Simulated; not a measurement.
# H3OSSi (SMILES OS[SiH2-]) (charge −1): what the fields show

The calculation's input:

```
crystal:
  periodic: [false, false, false]
  atoms:
    - { symbol: O, position_ang: [-1.20045, -1.5608, -0.34166] }
    - { symbol: S, position_ang: [0.44399, -1.24044, 0.11137] }
    - { symbol: Si, position_ang: [0.2205, 0.91868, 0.06017] }
    - { symbol: H, position_ang: [-1.57914, -0.66568, -0.44436] }
    - { symbol: H, position_ang: [1.37811, 1.28031, -0.78828] }
    - { symbol: H, position_ang: [0.737, 1.26792, 1.40276] }
total_charge: -1
basis:
  gaussian: { orbitals: def2-TZVP }
hamiltonian:
  xc: pbe
  dispersion: d4
relax:
  f_tol: 0.015
  max_steps: 40
output:
  orbitals: {}
```

Command:

```sh
dft run input.yaml --threads 2 --pin off --max-ram 3072MiB --backend cpu --events-out ev --progress --plain --runs-dir out
```

The fields are those of the relaxed geometry.

The highest occupied orbital lies above zero, a sign that basis and functional describe the outermost electron poorly.

The calculation used RKS PBE-D4/def2-TZVP.

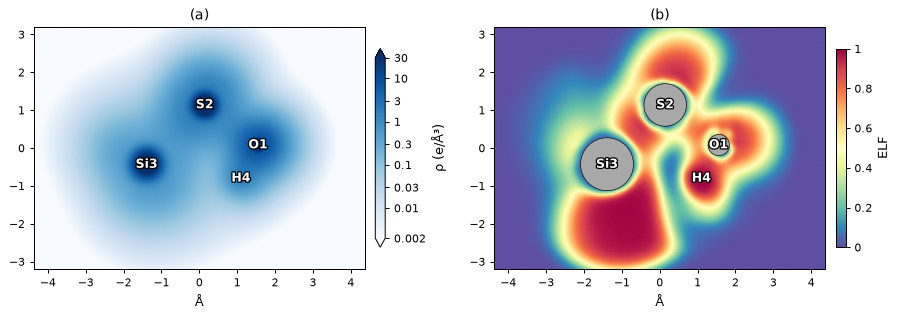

Figure 1. (a) total electron density; (b) electron localisation function on the plane of atoms S2, O1 and H4. Grey discs cover the atomic cores in the ELF map.

Question: Read the bonding off the picture.

Answer:
- The plane passes through O, S, Si and H nuclei.
- S–O (1.77 Å): ρ is about 1.1 e/Å³ halfway; the ELF peaks at about 0.80 between the atoms, as expected for a shared but strongly polarised pair.
- Si–S (2.19 Å): ρ is about 0.74 e/Å³ halfway, with its minimum of 0.59 e/Å³ about 0.8 Å from Si; the ELF peaks at about 0.90 between the atoms (a shared electron pair).
- O–H (0.99 Å): ρ at the midpoint is about 3.6 e/Å³; the ELF climbs to about 1 towards the hydrogen, as it does in any bond to H (an ordinary covalent bond to hydrogen).
- The ELF also peaks beside Si3, O1 and S2, away from the bonds: lone-pair regions.

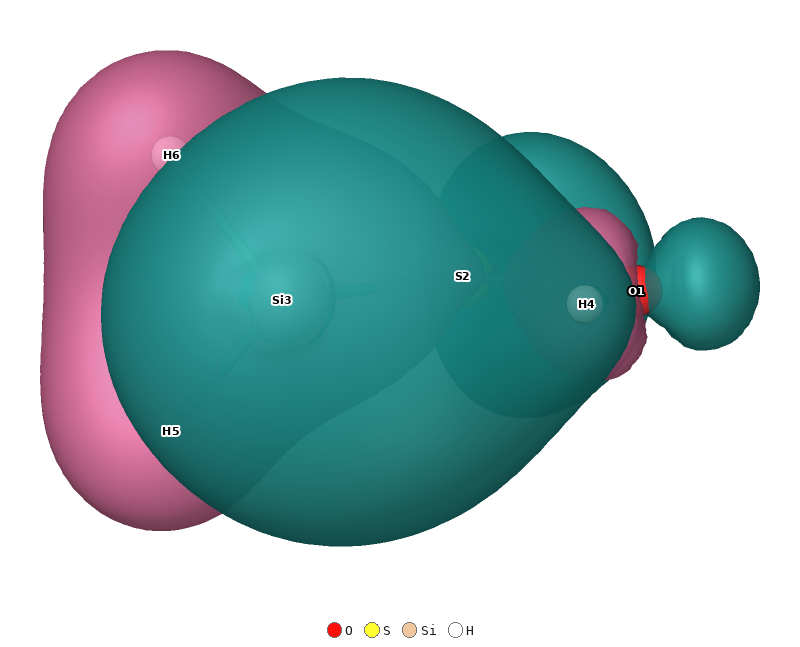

Figure 2. The HOMO−1 at ±0.06 Å⁻³ᐟ² (teal and pink are the two phases), seen across its widest extent.

Question: What is the character of this orbital?

Answer: By Hirshfeld shares it lies mainly on Si3 (about 65 %) and S2 (about 15 %). Its energy is 0.15 eV.

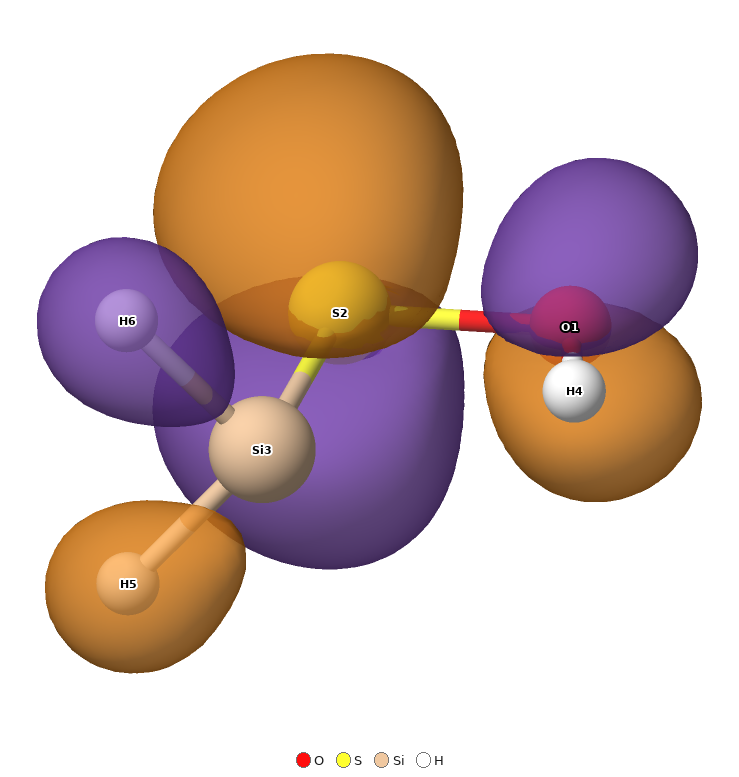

Figure 3. The HOMO at ±0.08 Å⁻³ᐟ² (orange and purple are the two phases), seen at a tilt.

Question: Where does this orbital lie, and at what energy?

Answer: It lies mainly on S2 (about 60 %) and O1 (about 25 %); π-antibonding (π*) across S2–O1. Its energy is 0.25 eV.

The PBE-D4/def2-TZVP relaxation behind this (6 atoms in its input) took 14 s of wall time on 2 threads of Intel Xeon Platinum 8488C (Sapphire Rapids), with a peak memory of 0.21 GiB. The host was shared with other jobs. The program was a development build.
